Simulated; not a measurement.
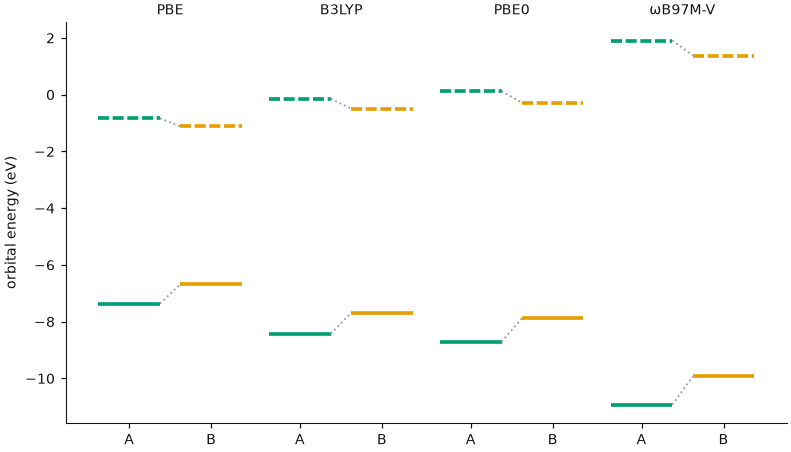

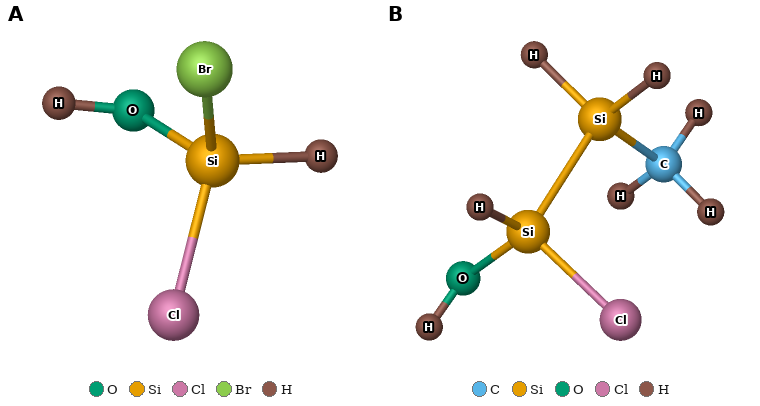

One change: A, SiH₂OBrCl (SMILES O[Si@H](Cl)Br), becomes B, CH₇ClOSi₂ (SMILES C[SiH2][Si@@H](O)Cl). Br on Si is replaced by CH₅Si (bound through Si). HOMO (solid) and LUMO (dashed) computed in def2-TZVPP at PBE0-D4/def2-TZVP geometries, both minima by their frequencies, gas phase. Empty levels above zero depend strongly on the basis.

**What does the change do to HOMO and LUMO?**

PBE: the HOMO rises by 0.69 eV, the LUMO falls by 0.28 eV, and the separation goes from 6.53 to 5.56 eV. B3LYP: the HOMO rises by 0.74 eV, the LUMO falls by 0.35 eV, and the separation goes from 8.28 to 7.19 eV. PBE0: the HOMO rises by 0.83 eV, the LUMO falls by 0.40 eV, and the separation goes from 8.83 to 7.60 eV. ωB97M-V: the HOMO rises by 1.00 eV, the LUMO falls by 0.53 eV, and the separation goes from 12.84 to 11.31 eV.

**Do the functionals agree on the effect?**

They agree on the direction for both levels; the HOMO shift lies between 0.69 and 1.00 eV and the LUMO shift between −0.53 and −0.28 eV, while the separations themselves differ by up to 6.3 eV between functionals.

Known limits of this run: one conformer of each flexible molecule.
